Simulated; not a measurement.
# MgI2/MgI2 (1T bilayer): band gap by G0W0 on PBE, part 2 of 2

Wanted: the gap of MgI2/MgI2 (1T bilayer) with a many-body correction, and the time that it takes.

PBE, then G0W0 on it, plane waves, PAW. Known limits of the many-body steps: finite bands, screening cutoff and k mesh; no spin-orbit coupling in G0W0.

So far. Step 3 (Bands along the symmetry lines): Over mesh and path the gap is 3.524 eV, from k = Γ to k = (0.500, 0.000, 0.000). The least direct gap found is 3.951 eV, at k = Γ. The program's warnings for this run: xc potential rough in thin density.

### 4. One-shot GW

G0W0 replaces the xc potential by a self-energy built once from the orbitals of the start. Levels are corrected in the window of bands that the input names, at points of the mesh.

This step: G0W0 on PBE, plane waves, PAW.

The input, input.yaml:

```yaml
crystal:
  lattice:
    - [4.1273425794, 0.0, 0.0]
    - [-2.0636712897, 3.5743835239, 0.0]
    - [0.0, 0.0, 44.9]
  atoms:
    - { symbol: Mg, position: [0.0, 0.0, 0.4164287295] }
    - { symbol: I, position: [0.3333333333, 0.6666666667, 0.4538628034] }
    - { symbol: I, position: [0.6666666667, 0.3333333333, 0.3789632776] }
    - { symbol: Mg, position: [0.0, 0.0, 0.5835712705] }
    - { symbol: I, position: [0.6666666667, 0.3333333333, 0.6210367224] }
    - { symbol: I, position: [0.3333333333, 0.6666666667, 0.5461371966] }
  periodic: [true, true, false]
kpoints:
  mp_grid: { grid: [3, 3, 1] }
hamiltonian:
  xc: pbe
scf:
  occupations: { method: fixed }
  convergence: { dr2_threshold: 1.0e-10 }
gw:
  n_empty_bands: 976
  ecut_chi: 75.0
  qp_bands: [v2, c2]
  qp_kpoints: band_edges
  screening: { model: contour_deformation }
```

Run with:

```sh
$ dft run input.yaml --threads 4 --pin off --max-ram 17510MiB --backend cpu --events-out ev --progress --plain --runs-dir out
```

Numbers of over 12 decimals in the logs are rounded to 6 here.

The log of the run:

```text
[...]
Crystal: 6 atoms, lattice volume = 662.396 Å³
Basis set: ecut = 420 eV, 12787 PW (Γ)
Bands: 53, of which v1, the nominal top of the filled ones, is band 44 counted from 1 (43 counted from 0)
Symmetry: 12 space group operations
[...]
k-points: 3 of 9 (time reversal used)
[...]
SCF iter   1: F=—  HF=-33905.295247 eV  |F-HF|=—  |Δ(HF+E_count)|=         —  Δρ=5.16e-4  dr2=3.76e-3  ethr=1.77e-3  ⟨swp⟩=8.3  Hψ=744  notcnv=0  defer=21
[...]
SCF iter  10: F=-33905.293042 eV  HF=-33905.293042 eV  |F-HF|=4.37e-11  |Δ(HF+E_count)|=  7.20e-10  Δρ=4.39e-8  dr2=1.12e-11  ethr=1.00e-12  ⟨swp⟩=37.3  Hψ=1202  notcnv=0
SCF 1 converged in 10 iterations: F = -33905.293042 eV  dr2 = 1.12e-11
[...]
G₀W₀ screening: q 1/3
[... further progress lines ...]
[...]
SCF converged after 10 iterations
Free energy (F): -33905.293042 eV
[...]
Internal energy: -33905.293042 eV  (E = F + TS)
E sigma→0 (E₀):  -33905.293042 eV
Fermi energy:    -6.294357 eV
[...]
--- Band table (eV) ---
  k-point 0: bands = [... 40 lower, -6.3279, -6.3279, -6.2944, -6.2944, -2.3567, -1.9685 (-1.9685°), -1.4101 (-1.4101°), -1.3215 (-1.3215°), ... 5 higher]
  k-point 1: bands = [... 40 lower, -7.1270, -6.7380, -6.6845, -6.6416, -2.3107, -2.1706, -1.0051, -0.6616 (-0.6616°), ... 5 higher]
  k-point 2: bands = [... 40 lower, -7.4083, -7.1643, -7.1125, -6.8762, -2.0515, -1.7869, -0.2922, -0.1381, ... 5 higher]
  ° read free of the cell's end (the report's vacuum.weakly_bound_levels)
--- G₀W₀: contour deformation, 6 samples at zero and on the imaginary axis and 1 off it, 9 q-points, 976 empty bands' worth ---
  eigenvalues of the whole cell's RPA ε∞ on this k-mesh (on a slab, of 1 + 4πα/V) = 1.2233, 2.2766, 2.2766; static W/v taken at q = 0 is 0.516623
  bands read: the sum over 1020 bands ends inside a degenerate multiplet in 1 slot, whose members it reads at an even weight; the widest, k=0: bands 1020 to 1021 (counted from 1) at 1/2 each
  gw.qp_kpoints: band_edges: 3 of 3 stored k-points solved, in 1 pass; an edge of the gap read off the rows below is read off those points alone
    ik  band        ε_KS         Σx   Σc(E_QP)       V_xc       Z   E_QP_lin       E_QP  E_QP is
     0    43     -6.2944   -17.9488     1.7507   -15.0760  0.7867    -7.4364    -7.4164  root
     0    44     -6.2944   -17.9488     1.7507   -15.0760  0.7867    -7.4364    -7.4164  root
     0    45     -2.3567    -6.5158    -3.3412   -10.5067  0.8197    -1.7016    -1.7070  root
     0    46     -1.9685    -6.7251    -3.4404   -10.9442  0.8147    -1.1813    -1.1898  root
     1    43     -6.6845   -17.5542     1.8165   -14.5790  0.7837    -7.8658    -7.8431  root
     1    44     -6.6416   -17.6037     1.8030   -14.6555  0.7843    -7.8086    -7.7867  root
     1    45     -2.3107    -6.2779    -3.4316   -10.4130  0.8074    -1.6005    -1.6071  root
     1    46     -2.1706    -6.3845    -3.5017   -10.6313  0.8051    -1.4178    -1.4255  root
     2    43     -7.1125   -17.0109     1.8322   -13.9895  0.7817    -8.3267    -8.3016  root
     2    44     -6.8762   -17.1687     1.7578   -14.3125  0.7851    -7.9941    -7.9745  root
     2    45     -2.0515    -6.6012    -3.3508   -10.6491  0.8072    -1.3478    -1.3543  root
     2    46     -1.7869    -7.1485    -3.4558   -11.3956  0.8025    -0.9866    -0.9955  root
```

Elapsed: 13 min, on 4 threads of Arm Neoverse V1, shared host; peak memory 13 GiB.

Numbers from this step:

```
bands summed                                    : 1020
plane waves in the screening matrix             : 933
q-points in the mesh                            : 9
G0W0 gap over the corrected points              : 5.709 eV
k of the valence top                            : 0, 0, 0
k of the conduction bottom                      : 0, 0, 0
starting gap on the mesh                        : 3.938 eV
Z at the valence top                            : 0.7867
Z at the conduction bottom                      : 0.8197
least direct G0W0 gap over the corrected points : 5.709 eV
```

Over all 3 irreducible mesh points the G0W0 gap is 5.709 eV, direct, at k = Γ. The PBE gap of this run on the mesh is 3.938 eV. The two states that bound the G0W0 gap lie that far apart at the start, so the correction of the gap is 5.709 − 3.938 = +1.771 eV. The start of this run differs from the step before in mesh (6×6×1 and 3×3×1).

Labels follow the order of the start: v1 is the top filled band, c1 the lowest empty one; levels that stay degenerate share a row, the window can cut a multiplet, doubted levels are not marked in this list, bands outside the window were not corrected, and the list may be a part of the corrected levels. The levels before and after the correction (eV, zero at the valence-band top of each column):

```tsv
	conduction bottom	valence top
Kohn-Sham	3.94	0.00
G0W0	5.71	0.00
```

```tsv
	level	occupation	energy (eV)
Kohn-Sham	Γ v2-v1	2	0.000
Kohn-Sham	Γ c1	0	3.938
Kohn-Sham	Γ c2	0	4.326
G0W0	Γ v2-v1	2	0.000
G0W0	Γ c1	0	5.709
G0W0	Γ c2	0	6.227
```

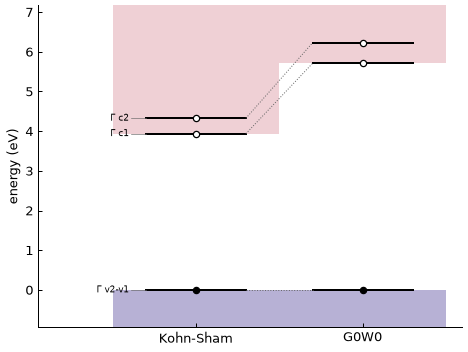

Levels before and after the correction. Shaded: valence and conduction bands. Filled marks are occupied levels, open marks empty ones.

The parts of the quasiparticle energy for the two states that bound the G0W0 gap, in eV on the run's own scale (QP = start + Σx + Σc − Vxc, with Σc at the quasiparticle energy):

```tsv
edge	k	band	start	Σx	Σc	Vxc	Z	QP
valence top	Γ	43	−6.294	−17.949	1.751	−15.076	0.787	−7.416
conduction bottom	Γ	45	−2.357	−6.516	−3.341	−10.507	0.820	−1.707
```

### 5. Spin-orbit coupling

This run has two-component orbitals with spin-orbit coupling.

This step: DFT, PBE with spin-orbit coupling, plane waves, PAW.

input.yaml, the sections that differ from step 4:

```yaml
kpoints:
  mp_grid: { grid: [6, 6, 1] }
  band_path:
    path: [[0.0, 0.0, 0.0], [0.5, 0.0, 0.0], [0.3333333333, 0.3333333333, 0.0]]
    npoints: 1
scf:
  occupations: { method: fixed }
  n_extra_bands: 12
magnetization:
  noncollinear: true
  spin_orbit: true
output:
  eigenvalues: true
  forces: true
  stress: true
# crystal, hamiltonian: as in step 4
# gw: removed
```

The log of the run:

```text
[...]
non-collinear run that drives no moment, with spin-orbit: no starting moment large enough to seed its density (crystal.atoms[].spin), no starting occupations that ask for one, no magnetisation constraint and no magnetic field, so the semilocal B_xc is pinned to zero
Crystal: 6 atoms, lattice volume = 662.396 Å³
Basis set: ecut = 420 eV, 12787 PW (Γ), exchange–correlation on 60×60×640 points (8 copies of the dense FFT grid, shifted against one another)
Bands: 100, of which v1, the nominal top of the filled ones, is band 88 counted from 1 (87 counted from 0)
Symmetry: 12 space group operations + 12 with time reversal
[...]
k-points: 7 of 36 (time reversal used)
Projection manifold: j_resolved (fully-relativistic pseudo-atomic orbitals)
[...]
SCF iter   1: F=—  HF=-33918.070361 eV  |F-HF|=—  |Δ(HF+E_count)|=         —  Δρ=9.27e-3  dr2=1.07e0  dr2_m=0.00e0 (ungated)  ethr=1.24e-3  |M|=0.00e0 ∫|m|=0.00e0 μB  |m|>n=0.0e0 m-floor=0.0e0 τ_xc=0.0e0  β_m=0.30  ⟨swp⟩=2.0  Hψ=3908  notcnv=0  defer=56
[...]
spin=Noncollinear: Resta preconditioning applied to the charge; magnetization (m_x, m_y, m_z) channels mix plain (no charge-response kernel on spin).
SCF iter   2: F=—  HF=-33917.867429 eV  |F-HF|=—  |Δ(HF+E_count)|=   2.03e-1  Δρ=6.29e-3  dr2=4.15e-1  dr2_m=0.00e0 (ungated)  ethr=1.21e-3  |M|=0.00e0 ∫|m|=0.00e0 μB  |m|>n=0.0e0 m-floor=0.0e0 τ_xc=0.0e0  β_m=0.55  ⟨swp⟩=3.1  Hψ=696  notcnv=0  defer=56
[...]
site 1: m = (+0.0000, +0.0000, +0.0000) μB, |m| = 0.0000 μB  (R = 1.20 Å)
  site 2: m = (+0.0000, +0.0000, +0.0000) μB, |m| = 0.0000 μB  (R = 1.20 Å)
  site 3: m = (+0.0000, +0.0000, +0.0000) μB, |m| = 0.0000 μB  (R = 1.20 Å)
  site 4: m = (+0.0000, +0.0000, +0.0000) μB, |m| = 0.0000 μB  (R = 1.20 Å)
  site 5: m = (+0.0000, +0.0000, +0.0000) μB, |m| = 0.0000 μB  (R = 1.20 Å)
Free energy (F): -33917.802820 eV
[...]
Internal energy: -33917.802820 eV  (E = F + TS)
E sigma→0 (E₀):  -33917.802820 eV
Fermi energy:    -5.960502 eV
[...]
--- Forces (eV/Å), atoms counted from 1 ---
  atom   1  Mg     0.00000000     0.00000000    -0.01786783
  atom   2  I     -0.00000000     0.00000000     0.02570235
  atom   3  I      0.00000000    -0.00000000    -0.10444887
  atom   4  Mg    -0.00000000     0.00000000     0.01786783
  atom   5  I      0.00000000    -0.00000000     0.10444887
  atom   6  I     -0.00000000     0.00000000    -0.02570235
  max |Σ_I F_I| component: 1.39e-17 eV/Å
--- 2D stress c σ (N/m, compression-positive) ---
        1.917321       0.000000       0.000000
       -0.000000       1.917321       0.000000
        0.000000       0.000000       0.000000
  P = ½ c Tr σ = 1.9173 N/m
--- Band table (eV; the first three rows and the last of 7) ---
  k-point 0: bands = [... 84 lower, -5.9962, -5.9962, -5.9605, -5.9605, -2.3631, -2.3631, -1.9749 (-1.9749°), -1.9749 (-1.9749°), ... 8 higher]
  k-point 1: bands = [... 84 lower, -6.2785, -6.2785, -6.2302, -6.2302, -1.6641 (-1.6640°), -1.6641 (-1.6640°), -1.4498 (-1.4498°), -1.4498 (-1.4498°), ... 8 higher]
  k-point 2: bands = [... 84 lower, -6.5247, -6.5247, -6.4194, -6.4194, -2.3129, -2.3129, -2.1738, -2.1738, ... 8 higher]
  k-point 6: bands = [... 84 lower, -7.0688, -7.0108, -6.9249, -6.7967, -2.0668, -2.0521, -1.8054, -1.7910, ... 8 higher]
  ° read free of the cell's end (the report's vacuum.weakly_bound_levels)
[key lines of the parts left out:]
SCF converged after 9 iterations
Magnetization: |M| = 0.0000 μB,  M = (+0.0000, +0.0000, +0.0000) μB
```

Wall time 89 s (4 threads); peak memory 4.2 GiB; 5.9 min of CPU time.

This step gave:

```
gap                             : 3.168 eV
valence top at                  : Γ
conduction bottom at            : M
least direct gap                : 3.597 eV
cell height                     : 44.90 Å
thickness between outer atoms   : 10.87 Å
ionisation potential (top face) : 5.960 eV
electron affinity (top face)    : 2.792 eV
```

Over mesh and listed points the gap is 3.168 eV, from k = Γ to k = (0.500, 0.000, 0.000). The least direct gap found is 3.597 eV, at k = Γ. PBE+SOC against PBE: 3.168 − 3.524 = −0.356 eV, with the same mesh, set of files (read in its fully relativistic form for the spin-orbit run) and cutoff, and both edges at the same k points. The spin-orbit run sees mesh and listed points alone, so its gap is an upper bound: the coupling can move an edge off these points, the more so as this crystal has no centre of inversion, and the change over the zone, its sign included where it is small, is not known.

### 6. Side by side

Each gap is the least one over the points named; times are wall times on shared hosts, not benchmarks. A G0W0 time includes the run's own self-consistent start. Runs with listed points see these and the mesh alone, so an edge that moves elsewhere is missed. Rows marked * are further runs, not shown as steps, whose inputs differ from the G0W0 step on the same start in the columns given; solver thresholds can differ too.

```tsv
level	mesh	files, cutoff	bands summed, screening	points	gap (eV)	valence top	conduction bottom	least direct gap (eV)	time
PBE	6×6×1	soft_2 PAW, 420 eV	-	mesh and path	3.524	Γ	(0.500, 0.000, 0.000)	3.951	22 s
PBE+SOC	6×6×1	soft_2 PAW, 420 eV	-	mesh and listed points	3.168	Γ	(0.500, 0.000, 0.000)	3.597	89 s
G0W0@PBE*	3×3×1	soft_2 PAW, 420 eV	438, 41 eV	all 3 irreducible mesh points	5.509	Γ	Γ	5.509	2.2 min
G0W0@PBE	3×3×1	soft_2 PAW, 420 eV	1020, 75 eV	all 3 irreducible mesh points	5.709	Γ	Γ	5.709	13 min
```

### 7. What came out

```yaml
pbe_gap_over_mesh_and_path: 3.524 eV, from k = Γ to k = (0.500, 0.000, 0.000)
g0w0_pbe_gap_over_all_3_irreducible_mesh_points: 5.709 eV, direct, at k = Γ
pbe_soc_gap_over_mesh_and_listed_points: 3.168 eV
gw_settings: 3×3×1 mesh, 976 empty bands, screening to 75 eV
known_limits: finite bands, screening cutoff and k mesh; no spin-orbit coupling in G0W0
```

What this shows: Over all 3 irreducible mesh points the G0W0 gap is 5.709 eV, direct, at k = Γ. The PBE gap of this run on the mesh is 3.938 eV. The two states that bound the G0W0 gap lie that far apart at the start, so the correction of the gap is 5.709 − 3.938 = +1.771 eV. The valence state moves by −7.416 − (−6.294) = −1.122 eV and the conduction state by −1.707 − (−2.357) = +0.650 eV, on the run's own scale; with 438 bands the edge states move by −0.779 and +0.792 eV, so the split between the edges depends on the bands and cutoff. Over mesh and path, PBE puts the conduction bottom at k = (0.500, 0.000, 0.000), where no G0W0 correction was computed. The G0W0 gap over the whole zone is therefore not known from this run; at its settings it can only be equal to or under the 5.709 eV found, and no correction is carried over from another point. For the start itself the gap is 3.524 eV over mesh and path and 3.938 eV on the mesh of the G0W0 run, in runs that differ in mesh (6×6×1 and 3×3×1). From 438 bands and 41 eV to 1020 bands and 75 eV the gap moves by 5.709 − 5.509 = +0.200 eV; bands and screening cutoff rise together, so their parts are not told apart. Two runs can't test a law of convergence, so the limit is not known. PBE+SOC against PBE: 3.168 − 3.524 = −0.356 eV, with the same mesh, set of files (read in its fully relativistic form for the spin-orbit run) and cutoff, and both edges at the same k points. The spin-orbit run sees mesh and listed points alone, so its gap is an upper bound: the coupling can move an edge off these points, the more so as this crystal has no centre of inversion, and the change over the zone, its sign included where it is small, is not known. What spin-orbit coupling does to the G0W0 levels was not computed, so no sum with the G0W0 gap is formed. The G0W0 runs are scalar-relativistic. No pair of G0W0 runs that differ in the mesh alone is shown (3×3×1 is a supercell whose nearest images lie 12 Å apart), so the error from the mesh is not known here. G0W0 is shown with one set of atomic data (soft_2 PAW), so the error from the files is not known here.

[Paths, hosts, dates, memory and timing lines, banners, echoed tables and standing remarks are left out of the program output.]

[Logs are printed without paths, hosts, clocks, repeated set-up lines and the standing remarks that a program may print on its own settings, such as how far it seeks lower states.]

[Runs of the session that timed out or met a known fault of the program may be left out.]

[Cells called generated may have been cut or substituted from an entry of the Crystallography Open Database or the Materials Project.]

[Hosts, paths, dates, database ids (printed as entryN), source tags and the programs' standing remarks are cut or masked in the printed files.]
